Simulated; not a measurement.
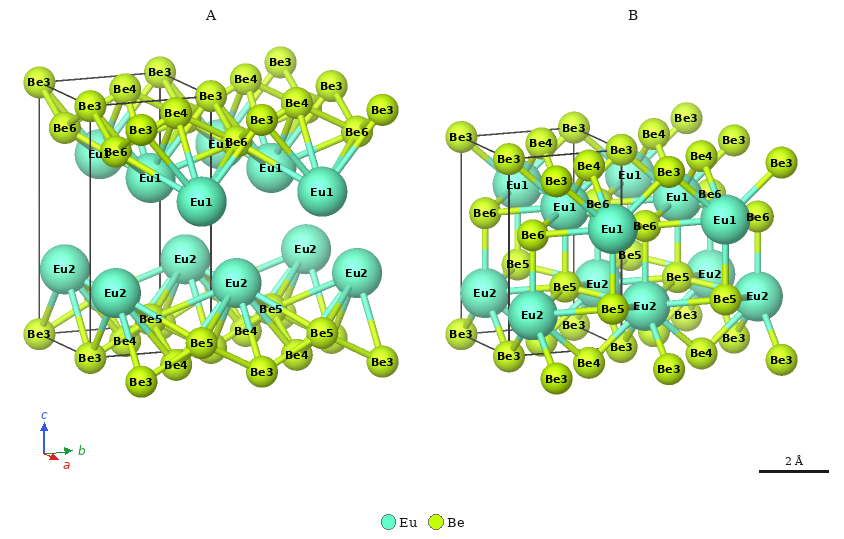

Two geometries of solid EuBe2 (a generated structure, set up in P4/nmm) (coarse preliminary run), drawn at one scale. One is the start of a relaxation, the other its converged end. The picture is a ball-and-stick view of the cell of the calculation, repeated 2 × 2 × 1 with one cell outlined, seen slightly off an axis.

These are results of an electronic-structure code, DFT PBE, scalar-relativistic, plane waves, PAW, not measurements. (plane-wave cutoff 420 eV; k-point mesh 6 × 6 × 4; occupations gaussian; smearing width 0.1 eV; collinear spin; cell and atoms relaxed; force threshold 0.04 eV/Å; at most 70 steps)

**Which of the two is the end point?**

Structure A is the relaxed one. The largest moves relative to the cell, 1.48 Å, are those of Be5 and Be6. Be6 goes along +c. Largest moves by element: Be 1.48 Å, Eu 0.30 Å. Cell: a = b 3.587 → 3.844 Å (+7.2 %), c 5.908 → 7.541 Å (+27.6 %). Volume +46.6 %. Some distances before and after: Eu1–Be5 2.393 → 4.235 Å, Eu1–Be3 2.381 → 2.997 Å, Be3–Be5 2.649 → 2.170 Å, Eu1–Be6 2.565 → 3.010 Å. Near contacts open, among them: Eu1–Be5 (2.39 → 4.24 Å), Eu2–Be6 (2.39 → 4.24 Å). Among the angles between lasting bonds that change: Eu1–Be5–Eu2 81.4° → 115.4°, Eu2–Be5–Eu2 162.8° → 129.1°, Eu1–Be4–Eu1 97.8° → 79.8°. The space group stays P4/nmm (No. 129). Over 11 accepted moves (13 points after the start) the energy falls by 1359 meV per atom. Largest force component: 2.5 eV/Å at the start, 0.016 eV/Å at the end. The pressure goes from 38.53 to −0.02 GPa. The SCF was repeated twice at an unchanged geometry on a basis and grid sized afresh for the cell, which shifted the energy by 5.9 meV per atom at most. The run took 6.3 min on 1 thread of Arm Neoverse V2, on a shared host, peak memory 0.49 GiB.

Limits of the set-up: 4f states are treated without a Hubbard U.
